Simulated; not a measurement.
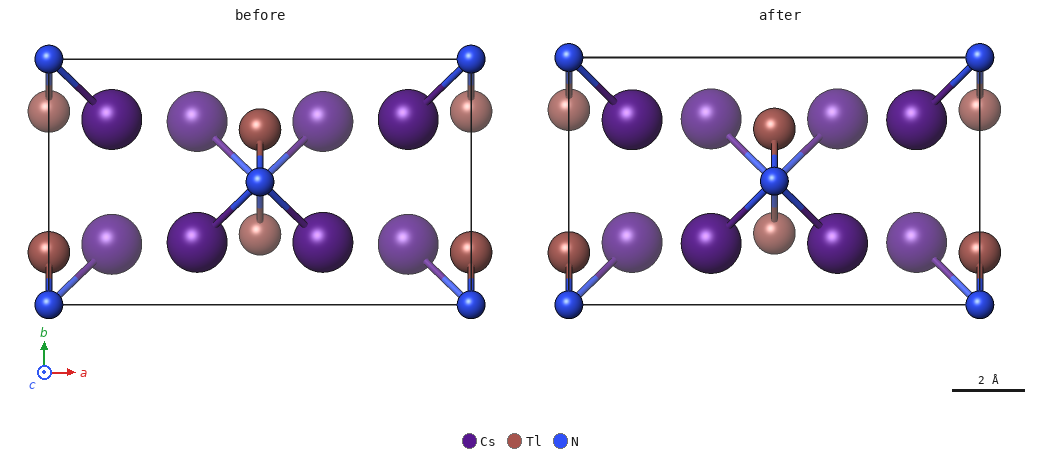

The structure of solid Cs₂TlN (built on the K2SbAu-63 type type) before (left) and after (right) a relaxation, at one scale.

Style: ball-and-stick. Shown: the conventional cell (2 times the calculation's cell), along the c axis. Lengths and directions refer to the drawn axes.

Level of theory: DFT, r2SCAN+rVV10, plane waves, PAW. (plane-wave cutoff 500 eV; k-point mesh 6 × 6 × 4; occupations fermi dirac; smearing width 0.03 eV; no spin polarisation; cell and atoms relaxed; force threshold 0.01 eV/Å; at most 120 steps)

Question: What changed between the two?

Answer: The largest moves relative to the cell, 0.070 Å, are those of Cs atoms. Largest moves by element: Cs 0.070 Å, Tl 0.014 Å. N stays in place. The volume changes by −1.9 %, with a 11.853 → 11.537 Å (−2.7 %), b 6.897 → 6.940 Å (+0.6 %), c 6.880 → 6.891 Å (+0.2 %). Some distances before and after: Cs–N 2.992 → 3.029 Å, Cs–Cs 3.531 → 3.549 Å. The space group stays Cmcm (No. 63). Over 3 accepted moves (4 points after the start) the energy falls by 3.0 meV per atom. Largest force component: 0.15 eV/Å at the start, 0.0056 eV/Å at the end. The pressure goes from 0.18 to −0.02 GPa. At 1 point the geometry stayed and the basis and grid were re-selected for the new cell (energy shift of less than 0.05 meV per atom at most each time). Cost: 2.1 min on 4 threads of Arm Neoverse V1, with other jobs on the host, peak memory 1.9 GiB.
